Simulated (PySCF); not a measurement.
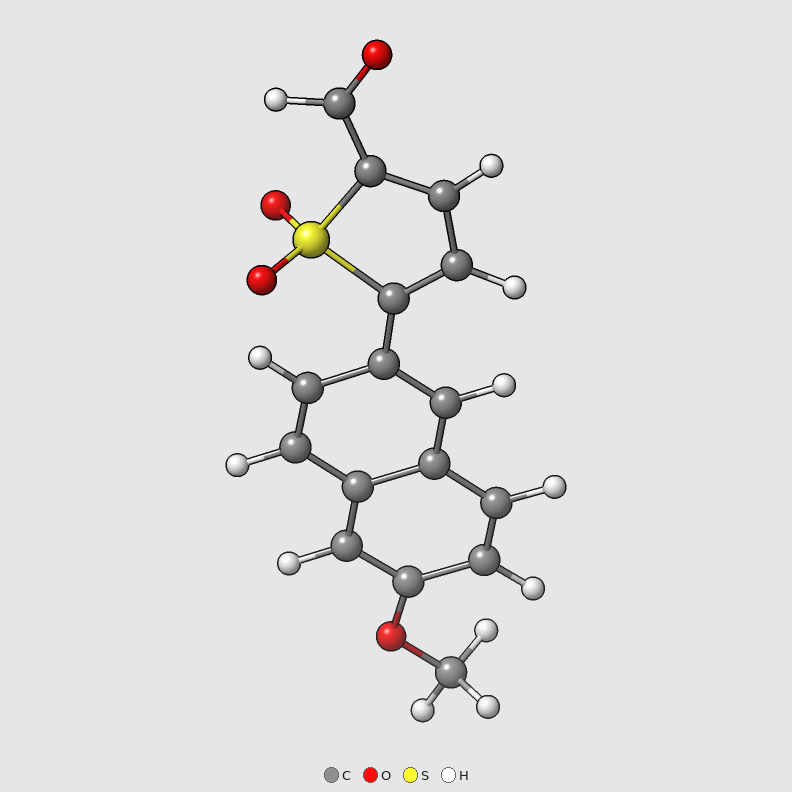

Computed geometry: GFN2-xTB optimisation. No frequency run is at hand to confirm it as a minimum. Level of theory: PBE/6-31G*, gas phase (PySCF 2.14.0). Excitations: vertical, linear response.

Predict the main results.

The species is C16H12O4S (`COc1ccc2cc(C3=CC=C(C=O)S3(=O)=O)ccc2c1`).
- dipole moment: 9.53 D
- HOMO energy (Kohn–Sham orbital): −5.23 eV
- LUMO energy (Kohn–Sham orbital): −3.62 eV
- HOMO–LUMO gap: 1.61 eV
- mean static polarisability: 274.2 bohr³
- lowest vertical singlet excitation: 2.01 eV
- its oscillator strength: 0.002
- brightest of the 5 lowest singlets: 2.11 eV
- its oscillator strength: 0.29

The TDDFT PBE/6-31G* run behind this (33 atoms in its input) took 63 s of wall time on one thread of Arm Neoverse N1, with a peak memory of 0.61 GiB. The host was shared with other jobs, which can slow a run.
